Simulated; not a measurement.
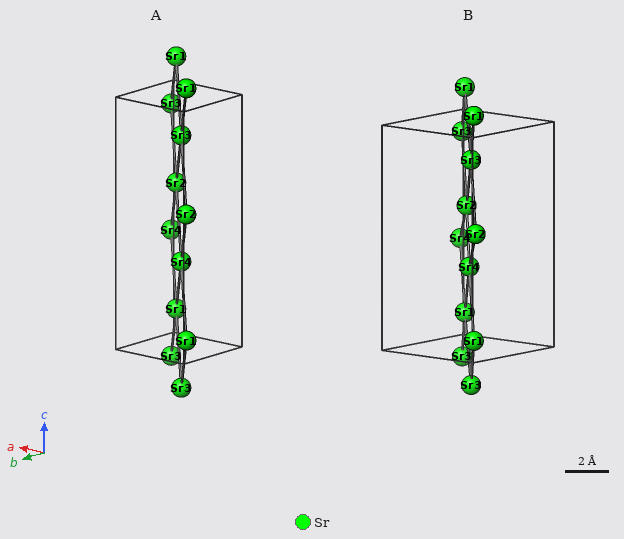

Two geometries of a crystal of Sr (built on the iodine_64 type) (coarse preliminary run), drawn at one scale. One is the start of a relaxation, the other its converged end. Style: ball-and-stick. Shown: the cell of the calculation, from a free direction.

Computed with DFT PBE, scalar-relativistic, plane waves, PAW. Settings: plane-wave cutoff 420 eV; k-point mesh 4 × 4 × 2; occupations gaussian; smearing width 0.1 eV; no spin polarisation; cell and atoms relaxed; force threshold 0.04 eV/Å; at most 70 steps.

Which of the two is the end point?

Structure A is the relaxed one. Case: iodine type (Cmce, No. 64). The largest moves relative to the cell, 0.61 Å, are those of Sr1, Sr2, Sr3 and Sr4. Sr2 goes roughly along [1 −1 0]. Cell: a = b 4.875 → 4.235 Å (−13.1 %), c 10.965 → 12.287 Å (+12.1 %), γ 66.9° → 90.2°. Volume −8.1 %. Some distances before and after: Sr1–Sr3 3.031 → 4.290 Å, Sr1–Sr4 5.005 → 4.287 Å, Sr1–Sr3 (another image) 4.928 → 4.285 Å, Sr1–Sr1 4.875 → 4.235 Å. Bond angles that change, for instance: Sr3–Sr1–Sr4 105.2° → 91.4°, Sr3–Sr1–Sr4 167.0° → 179.9°, Sr3–Sr1–Sr4 169.5° → 180.0°. The space group (tolerance 0.01 Å) goes from Cmce (No. 64) to Fmmm (No. 69). After 10 accepted moves (12 points after the start) the energy has fallen by 2.619 eV per cell of the calculation. Largest force component: 1.4 eV/Å at the start, 0.0022 eV/Å at the end. Pressure: 0.09 GPa at the start and 0.02 GPa at the end. At 2 points the geometry stayed and the basis and grid were re-selected for the new cell (energy shift of 0.5 meV per cell of the calculation at most each time). The run took of the order of 30 core-seconds on a shared host.
